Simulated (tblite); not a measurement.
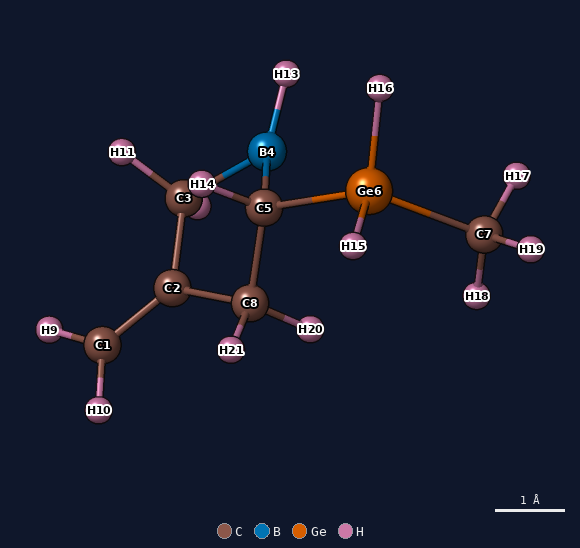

Starting structure of C$_{6}$H$_{13}$BGe. Style: ball-and-stick. Shown at a tilt.

These are results of GFN2-xTB geometry optimisation, gas phase in tblite, not measurements.

```xyz
21

C    -2.9352   -1.2729   -0.0053
C    -1.8616   -0.5010   -0.1163
C    -1.9112    0.9342   -0.4651
B    -0.4121    1.4244   -0.2211
C     0.1227    0.2901    0.7716
Ge    2.0053    0.2862    1.0295
C     3.0565   -0.0929   -0.5471
C    -0.4340   -0.9285    0.1166
H    -3.9221   -0.9013   -0.1737
H    -2.8140   -2.3283    0.2721
H    -2.5503    1.5155    0.2688
H    -2.2592    1.1010   -1.4982
H    -0.1272    2.5611   -0.2180
H    -0.3776    0.4630    1.7482
H     2.3452   -0.8216    2.0661
H     2.4994    1.6241    1.6811
H     3.2950    0.8801   -1.0327
H     2.5688   -0.7980   -1.2373
H     4.0343   -0.4987   -0.1925
H     0.0182   -1.1226   -0.8867
H    -0.3498   -1.7970    0.7941
```

Where does the relaxation end?

After 245 geometry steps the energy has fallen by 0.909 eV. The atom that moves furthest after the best rigid fit is H9 (2.71 Å). Largest moves by element: H 2.71 Å, C 1.66 Å, B 0.80 Å, Ge 0.22 Å. Among the contacts that change: C5–Ge6 1.900 → 2.012 Å, Ge6–H16 1.568 → 1.513 Å, B4–C5 1.599 → 1.551 Å, C5–C8 1.491 → 1.536 Å. Among the angles between lasting bonds that change: B4–C5–H14 106.5° → 117.5°, B4–C5–Ge6 114.6° → 106.5°, Ge6–C5–C8 115.3° → 108.8°. Among other motions, torsion angles change about C5–C8 by about 85°, C2–C8 by about 70°, C2–C3 by about 35°. The run took 3.5 s on 1 thread of Arm Neoverse N1, on a shared host.

The structure at the end:

```xyz
21

C    -1.6107   -1.4893   -0.9813
C    -1.3692   -0.4872   -0.1542
C    -1.4809    0.9774   -0.4912
B    -0.5110    1.6964    0.5235
C     0.0197    0.6032    1.4871
Ge    1.8911    0.1730    0.8866
C     2.0314   -0.2538   -1.0299
C    -0.8683   -0.6284    1.2566
H    -1.9560   -1.3251   -1.9890
H    -1.4862   -2.5176   -0.6828
H    -2.5076    1.3074   -0.2935
H    -1.3142    1.1643   -1.5535
H    -0.2386    2.8325    0.5355
H     0.1102    0.8626    2.5438
H     2.3469   -1.0168    1.7093
H     2.8407    1.2982    1.2347
H     1.7790    0.6186   -1.6267
H     1.3443   -1.0536   -1.2925
H     3.0396   -0.5657   -1.2875
H    -0.3488   -1.5783    1.4145
H    -1.7204   -0.6011    1.9447
```

The end point in the same view:

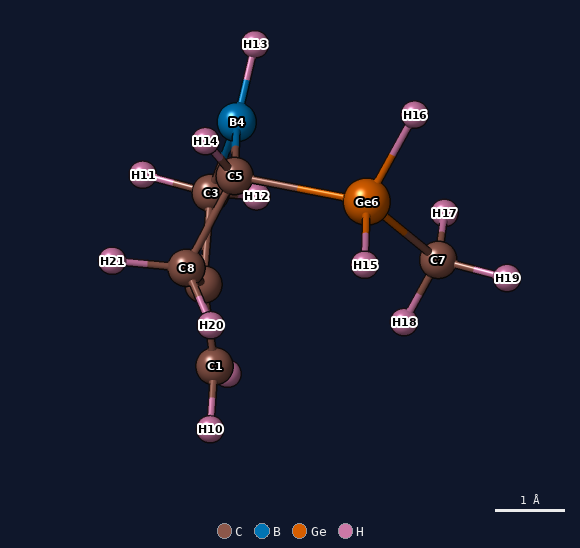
